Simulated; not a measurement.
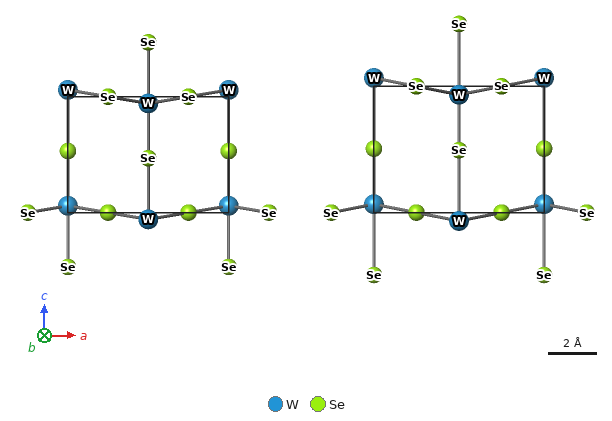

Two geometries of a crystal of WSe3 (a generated structure, set up in P4/nmm) (coarse preliminary run), drawn at one scale. One is the start of a relaxation, the other its converged end. A ball-and-stick model of the cell of the calculation, seen along the b axis.

Level of theory: DFT LDA, scalar-relativistic, plane waves, PAW. Settings: plane-wave cutoff 420 eV; k-point mesh 4 × 4 × 4; occupations gaussian; smearing width 0.1 eV; no spin polarisation; cell and atoms relaxed; force threshold 0.05 eV/Å; at most 80 steps.

### Which of the two is the end point?

The left one is the relaxed one. The energy falls by 202 meV per atom in 5 accepted moves (6 points after the start). Largest force component: 0.92 eV/Å at the start, 0.03 eV/Å at the end. Pressure: −9.24 GPa at the start and 0.00 GPa at the end. At 1 point the geometry stayed and the basis and grid were re-selected for the new cell (energy shift of 0.7 meV per atom at most each time). The largest moves relative to the cell, 0.12 Å, are those of Se atoms. Largest moves by element: Se 0.12 Å, W 0.04 Å. Cell: a = b 7.212 → 6.815 Å (−5.5 %), c 5.351 → 4.912 Å (−8.2 %). Volume −18.0 %. Among the contacts that change: Se–W 2.999 → 2.591 Å, Se–Se 3.673 → 3.333 Å, Se–W 2.575 → 2.427 Å, Se–W 2.352 → 2.321 Å. Bond angles that change, for instance: Se–W–Se 164.1° → 166.4°. The space group stays P4/nmm (No. 129). The run took 26 s on 4 threads of Intel(R) Xeon(R) 6975P-C (Granite Rapids), on a shared host, peak memory 0.95 GiB.
